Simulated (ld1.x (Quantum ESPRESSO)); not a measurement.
# Iodine: generating and testing an ultrasoft potential, part 2 of 2

Task: generate the file, and judge it by its errors in other configurations, its logarithmic derivatives, its ghosts and its cutoff.

ld1.x (Quantum ESPRESSO) 7.5; PBE, scalar-relativistic. Step numbers count through all parts.

### 3 Configuration tests

I.test.in

```
 &input
   title='I', zed=53., rel=1, dft='PBE', iswitch=2,
   config='[Kr] 4d10 4f-2 5s2 5p5'
 /
 &test
   file_pseudo='I.UPF', nconf=8,
   configts(1)='4d10 5s2 5p5',
   configts(2)='4d10 5s2 5p4',
   configts(3)='4d10 5s2 5p3',
   configts(4)='4d10 5s2 5p2',
   configts(5)='4d10 5s1 5p5',
   configts(6)='4d9 5s2 5p5',
   configts(7)='4d10 5s1 5p6',
   configts(8)='4d10 5s2 5p1'
 /
```

Run with:

```console
$ ld1.x < I.test.in > I.test.out
```

I.test.out, the pseudopotential blocks:

```text
     ---------------------- Testing the pseudopotential ----------------------

     I
     scalar relativistic calculation

     atomic number is 53.00   valence charge is 17.00
     dft =PBE   lsd =0 sic =0 latt =0  beta=0.20 tr2=1.0E-14
     mesh =1247 r(mesh) =  99.95380 xmin = -7.00 dx = 0.01250

     n l     nl             e AE (Ry)        e PS (Ry)    De AE-PS (Ry)
     3 2     4D   1(10.00)       -3.69545       -3.69545        0.00000
     1 0     5S   1( 2.00)       -1.27940       -1.27941        0.00001
     2 1     5P   1( 5.00)       -0.52079       -0.52080        0.00000

     eps = 4.5E-15  iter =  4

     Etot =  -14232.800439 Ry,   -7116.400219 Ha, -193647.115053 eV
     Etotps =  -220.259252 Ry,    -110.129626 Ha,   -2996.779796 eV

     Ekin =     130.462553 Ry,      65.231276 Ha,    1775.033455 eV
     Encl =    -468.153433 Ry,    -234.076716 Ha,   -6369.551941 eV
     Ehrt =     184.742748 Ry,      92.371374 Ha,    2513.553134 eV
     Ecxc =     -21.899513 Ry,     -10.949757 Ha,    -297.958058 eV
     Epseu=     -45.411607 Ry,     -22.705803 Ha,    -617.856386 eV

     ---------------------- End of pseudopotential test ----------------------

     ---------------------- Testing the pseudopotential ----------------------

     I
     scalar relativistic calculation

     atomic number is 53.00   valence charge is 17.00
     dft =PBE   lsd =0 sic =0 latt =0  beta=0.20 tr2=1.0E-14
     mesh =1247 r(mesh) =  99.95380 xmin = -7.00 dx = 0.01250

     n l     nl             e AE (Ry)        e PS (Ry)    De AE-PS (Ry)
     3 2     4D   1(10.00)       -4.39627       -4.39712        0.00085
     1 0     5S   1( 2.00)       -1.92933       -1.92929       -0.00004
     2 1     5P   1( 4.00)       -1.12812       -1.12817        0.00005

     eps = 9.9E-15  iter = 16

     Etot =  -14231.982320 Ry,   -7115.991160 Ha, -193635.983973 eV
     Etotps =  -219.440882 Ry,    -109.720441 Ha,   -2985.645303 eV
     dEtot_ae =       0.818119 Ry
     dEtot_ps =       0.818370 Ry,   Delta E=      -0.000251 Ry

     Ekin =     130.231165 Ry,      65.115582 Ha,    1771.885265 eV
     Encl =    -456.174279 Ry,    -228.087139 Ha,   -6206.567246 eV
     Ehrt =     173.519973 Ry,      86.759986 Ha,    2360.859499 eV
     Ecxc =     -21.324558 Ry,     -10.662279 Ha,    -290.135392 eV
     Epseu=     -45.693183 Ry,     -22.846592 Ha,    -621.687428 eV

     ---------------------- End of pseudopotential test ----------------------

     ---------------------- Testing the pseudopotential ----------------------

     I
     scalar relativistic calculation

     atomic number is 53.00   valence charge is 17.00
     dft =PBE   lsd =0 sic =0 latt =0  beta=0.20 tr2=1.0E-14
     mesh =1247 r(mesh) =  99.95380 xmin = -7.00 dx = 0.01250

     n l     nl             e AE (Ry)        e PS (Ry)    De AE-PS (Ry)
     3 2     4D   1(10.00)       -5.18798       -5.19009        0.00211
     1 0     5S   1( 2.00)       -2.64620       -2.64600       -0.00020
     2 1     5P   1( 3.00)       -1.79929       -1.79934        0.00004

     eps = 8.4E-15  iter = 13

     Etot =  -14230.523651 Ry,   -7115.261826 Ha, -193616.137782 eV
     Etotps =  -217.981758 Ry,    -108.990879 Ha,   -2965.792904 eV
     dEtot_ae =       2.276787 Ry
     dEtot_ps =       2.277495 Ry,   Delta E=      -0.000707 Ry

     Ekin =     129.902539 Ry,      64.951269 Ha,    1767.414079 eV
     Encl =    -442.597501 Ry,    -221.298751 Ha,   -6021.845778 eV
     Ehrt =     161.608435 Ry,      80.804218 Ha,    2198.794774 eV
     Ecxc =     -20.676047 Ry,     -10.338023 Ha,    -281.311948 eV
     Epseu=     -46.219184 Ry,     -23.109592 Ha,    -628.844031 eV

     ---------------------- End of pseudopotential test ----------------------

     ---------------------- Testing the pseudopotential ----------------------

     I
     scalar relativistic calculation

     atomic number is 53.00   valence charge is 17.00
     dft =PBE   lsd =0 sic =0 latt =0  beta=0.20 tr2=1.0E-14
     mesh =1247 r(mesh) =  99.95380 xmin = -7.00 dx = 0.01250

     n l     nl             e AE (Ry)        e PS (Ry)    De AE-PS (Ry)
     3 2     4D   1(10.00)       -6.05451       -6.05820        0.00370
     1 0     5S   1( 2.00)       -3.41498       -3.41424       -0.00075
     2 1     5P   1( 2.00)       -2.52054       -2.52026       -0.00028

     eps = 6.0E-15  iter = 16

     Etot =  -14228.368071 Ry,   -7114.184035 Ha, -193586.809613 eV
     Etotps =  -215.825650 Ry,    -107.912825 Ha,   -2936.457567 eV
     dEtot_ae =       4.432368 Ry
     dEtot_ps =       4.433602 Ry,   Delta E=      -0.001234 Ry

     Ekin =     129.491504 Ry,      64.745752 Ha,    1761.821664 eV
     Encl =    -427.692078 Ry,    -213.846039 Ha,   -5819.047163 eV
     Ehrt =     149.371855 Ry,      74.685927 Ha,    2032.307618 eV
     Ecxc =     -19.981596 Ry,      -9.990798 Ha,    -271.863467 eV
     Epseu=     -47.015335 Ry,     -23.507667 Ha,    -639.676218 eV

     ---------------------- End of pseudopotential test ----------------------

     ---------------------- Testing the pseudopotential ----------------------

     I
     scalar relativistic calculation

     atomic number is 53.00   valence charge is 17.00
     dft =PBE   lsd =0 sic =0 latt =0  beta=0.20 tr2=1.0E-14
     mesh =1247 r(mesh) =  99.95380 xmin = -7.00 dx = 0.01250

     n l     nl             e AE (Ry)        e PS (Ry)    De AE-PS (Ry)
     3 2     4D   1(10.00)       -4.49403       -4.49162       -0.00241
     1 0     5S   1( 1.00)       -1.98438       -1.98431       -0.00007
     2 1     5P   1( 5.00)       -1.17158       -1.17150       -0.00008

     eps = 1.1E-15  iter = 11

     Etot =  -14231.175313 Ry,   -7115.587657 Ha, -193625.004094 eV
     Etotps =  -218.633862 Ry,    -109.316931 Ha,   -2974.665232 eV
     dEtot_ae =       1.625126 Ry
     dEtot_ps =       1.625390 Ry,   Delta E=      -0.000265 Ry

     Ekin =     130.950239 Ry,      65.475119 Ha,    1781.668760 eV
     Encl =    -454.501126 Ry,    -227.250563 Ha,   -6183.802846 eV
     Ehrt =     172.262406 Ry,      86.131203 Ha,    2343.749431 eV
     Ecxc =     -21.218479 Ry,     -10.609240 Ha,    -288.692118 eV
     Epseu=     -46.126901 Ry,     -23.063450 Ha,    -627.588460 eV

     ---------------------- End of pseudopotential test ----------------------

     ---------------------- Testing the pseudopotential ----------------------

     I
     scalar relativistic calculation

     atomic number is 53.00   valence charge is 17.00
     dft =PBE   lsd =0 sic =0 latt =0  beta=0.20 tr2=1.0E-14
     mesh =1247 r(mesh) =  99.95380 xmin = -7.00 dx = 0.01250

     n l     nl             e AE (Ry)        e PS (Ry)    De AE-PS (Ry)
     3 2     4D   1( 9.00)       -4.89422       -4.91282        0.01860  !
     1 0     5S   1( 2.00)       -2.08844       -2.08616       -0.00228
     2 1     5P   1( 5.00)       -1.23376       -1.23525        0.00149

     eps = 6.0E-15  iter = 30

     Etot =  -14228.519390 Ry,   -7114.259695 Ha, -193588.868420 eV
     Etotps =  -215.967693 Ry,    -107.983847 Ha,   -2938.390159 eV
     dEtot_ae =       4.281049 Ry
     dEtot_ps =       4.291559 Ry,   Delta E=      -0.010511 Ry

     Ekin =     122.704878 Ry,      61.352439 Ha,    1669.484921 eV
     Encl =    -445.834589 Ry,    -222.917295 Ha,   -6065.888607 eV
     Ehrt =     167.605770 Ry,      83.802885 Ha,    2280.392671 eV
     Ecxc =     -20.587504 Ry,     -10.293752 Ha,    -280.107263 eV
     Epseu=     -39.856248 Ry,     -19.928124 Ha,    -542.271879 eV

     ---------------------- End of pseudopotential test ----------------------

     ---------------------- Testing the pseudopotential ----------------------

     I
     scalar relativistic calculation

     atomic number is 53.00   valence charge is 17.00
     dft =PBE   lsd =0 sic =0 latt =0  beta=0.20 tr2=1.0E-14
     mesh =1247 r(mesh) =  99.95380 xmin = -7.00 dx = 0.01250

     n l     nl             e AE (Ry)        e PS (Ry)    De AE-PS (Ry)
     3 2     4D   1(10.00)       -3.79157       -3.78852       -0.00305
     1 0     5S   1( 1.00)       -1.33222       -1.33226        0.00004
     2 1     5P   1( 6.00)       -0.55997       -0.55992       -0.00005

     eps = 8.2E-15  iter = 20

     Etot =  -14232.034993 Ry,   -7116.017496 Ha, -193636.700626 eV
     Etotps =  -219.493699 Ry,    -109.746850 Ha,   -2986.363917 eV
     dEtot_ae =       0.765446 Ry
     dEtot_ps =       0.765553 Ry,   Delta E=      -0.000107 Ry

     Ekin =     131.159899 Ry,      65.579950 Ha,    1784.521341 eV
     Encl =    -466.506850 Ry,    -233.253425 Ha,   -6347.149036 eV
     Ehrt =     183.484665 Ry,      91.742333 Ha,    2496.436045 eV
     Ecxc =     -21.800781 Ry,     -10.900391 Ha,    -296.614740 eV
     Epseu=     -45.830633 Ry,     -22.915316 Ha,    -623.557527 eV

     ---------------------- End of pseudopotential test ----------------------

     ---------------------- Testing the pseudopotential ----------------------

     I
     scalar relativistic calculation

     atomic number is 53.00   valence charge is 17.00
     dft =PBE   lsd =0 sic =0 latt =0  beta=0.20 tr2=1.0E-14
     mesh =1247 r(mesh) =  99.95380 xmin = -7.00 dx = 0.01250

     n l     nl             e AE (Ry)        e PS (Ry)    De AE-PS (Ry)
     3 2     4D   1(10.00)       -6.98571       -6.99099        0.00528  !
     1 0     5S   1( 2.00)       -4.22587       -4.22357       -0.00229
     2 1     5P   1( 1.00)       -3.28265       -3.28107       -0.00159

     eps = 9.8E-15  iter = 15

     Etot =  -14225.470376 Ry,   -7112.735188 Ha, -193547.384469 eV
     Etotps =  -212.927956 Ry,    -106.463978 Ha,   -2897.032421 eV
     dEtot_ae =       7.330063 Ry
     dEtot_ps =       7.331297 Ry,   Delta E=      -0.001234 Ry

     Ekin =     129.010536 Ry,      64.505268 Ha,    1755.277763 eV
     Encl =    -411.629831 Ry,    -205.814916 Ha,   -5600.509167 eV
     Ehrt =     137.057635 Ry,      68.528817 Ha,    1864.764119 eV
     Ecxc =     -19.263836 Ry,      -9.631918 Ha,    -262.097838 eV
     Epseu=     -48.102459 Ry,     -24.051230 Ha,    -654.467298 eV

     ---------------------- End of pseudopotential test ----------------------
```

Energies count from the reference configuration 4d10 5s2 5p5; the error is all-electron less pseudo.

| valence configuration | charge | ΔE all-electron (eV) | error AE − PS (meV) |
| --- | --- | --- | --- |
| 4d10 5s2 5p4 | +1 | 11.131 | -3.4 |
| 4d10 5s2 5p3 | +2 | 30.977 | -9.6 |
| 4d10 5s2 5p2 | +3 | 60.305 | -17 |
| 4d10 5s1 5p5 | +1 | 22.111 | -3.6 |
| 4d9 5s2 5p5 | +1 | 58.247 | -143 |
| 4d10 5s1 5p6 | 0 | 10.414 | -1.5 |
| 4d10 5s2 5p1 | +4 | 99.731 | -17 |

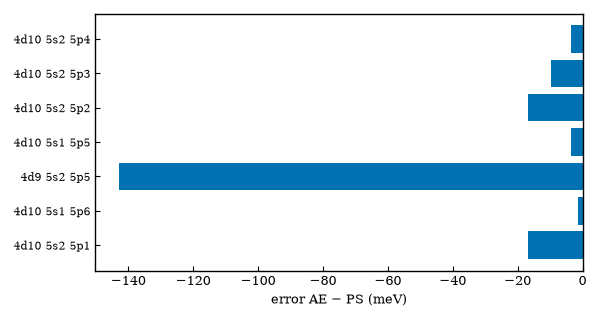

Error of the potential in each test configuration.

### 4 Logarithmic derivatives

Taken from the files of the generation run. The phase is arctan(r·u′/u) with u = r·R, unwrapped, with energies in Ry. A pole is an energy at which the radial function vanishes at the test radius. The pseudo phase is shifted by a multiple of π to meet the all-electron one at the reference energy. Levels narrower than the energy grid can be missing from the poles. The last column is the largest difference on the grid between −1 and +1 Ry.

```tsv
channel	radius (bohr)	reference (Ry)	poles AE	poles PS	window around the reference with phases within 0.05 rad (Ry)	largest difference near zero (rad)
s	2.01	-1.28	1.88	-0.29, 1.88	below -0.3	3.142
p	2.01	-0.52	3.83	2.61, 4.18	below 2.6	0.000
d	2.01	-3.70	-3.53	-3.53	the whole range	0.000
f	2.01	0.05	2.76	3.19	below 1.2	0.006
```

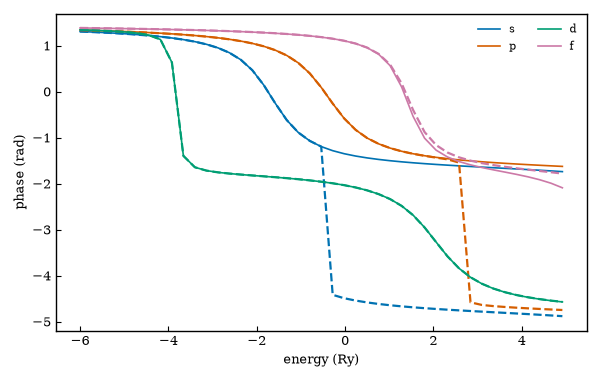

All-electron (solid) and pseudo (dashed) phases against energy.

### 5 Cutoff and ghost test in a Bessel basis

This step uses the generator's waves and projectors in a separate script. Basis: spherical Bessel functions vanishing at 20 bohr, q² up to the cutoff; potential fixed at the reference.

All-electron valence levels (Ry): 5s -1.2794, 5p -0.5208, 4d -3.6955. The lowest levels of each channel (Ry) by cutoff; the last column sums, over occupied levels, occupation times the distance from the level at 400 Ry. A positive value at high cutoff is not a bound level.

```csv
cutoff (Ry),s #1,p #1,d #1,f #1,Σ f·Δε (mRy)
8,-1.2539,-0.5159,-0.1314,0.1154,35717.3
18,-1.2789,-0.5206,-1.0774,0.1154,26184.4
30,-1.2793,-0.5208,-2.1912,0.1154,15044.5
50,-1.2794,-0.5208,-3.4491,0.1154,2465.2
70,-1.2794,-0.5208,-3.6728,0.1154,227.8
110,-1.2794,-0.5208,-3.6940,0.1154,15.7
140,-1.2794,-0.5209,-3.6952,0.1154,3.6
160,-1.2795,-0.5209,-3.6954,0.1154,1.7
200,-1.2795,-0.5209,-3.6955,0.1154,1.0
260,-1.2795,-0.5209,-3.6955,0.1154,0.3
400,-1.2795,-0.5209,-3.6955,0.1154,0.0
```

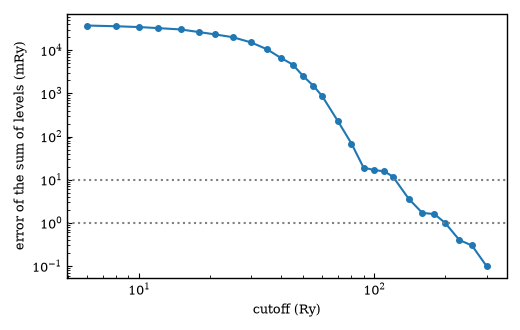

Occupation-weighted error of the valence levels against the cutoff; the dotted lines mark 10 and 1 mRy.

The sum stays within 10 mRy from 140 Ry and within 1 mRy from 200 Ry. The sum leaves out empty levels, which can need more. Ghost test: no level below the all-electron spectrum of its channel (s, p, d, f tested).

### 6 What came out

This closing draws on all 2 parts.

```
                                                quantity                                                                     value
               cutoffs for 10 and 1 mRy, occupied levels                                                         140 Ry and 200 Ry
                                            bound ghosts  none below the valence levels; a pole at negative energy in s is suspect
                            largest test error (AE − PS)                                                 -143 meV, for 4d9 5s2 5p5
largest phase difference near zero energy, channels read                                                                 3.142 rad
         lowest eigenvalue of the overlap (Bessel basis)                                                                 0.443 (s)
```

The worst unpolarised test, 4d9 5s2 5p5, is off by 143 meV on 58.2 eV; by total energies transferability rates as fair for so large an energy. That test lies far up in energy; among those under 40 eV, nearer to bonding, the largest error is 9.6 meV. By its cutoff, 140 Ry for the looser tolerance, it is very hard. The slowest occupied level is 4d: taken alone it needs 140 Ry to come within 1 mRy, against 18 Ry for 5s. The ghost test, which looks below the valence levels, finds nothing, but the pseudo curve has an extra pole at negative energy (s at -0.29 Ry): a spurious bound state among the atom's levels is likely, and the file can't be cleared. Near zero energy the largest phase difference among the channels read is 3.14 rad, in the s channel. A step near π is an extra or missing state, not a misfit of shape. The pseudo curves have a pole with no partner nearby in the atom's: s at -0.29 Ry. All of this concerns the isolated atom, not yet a solid.

Run time: the calculation behind this took 2.5 s (wall time) on one thread of Arm Neoverse N1. The machine was shared with other jobs.
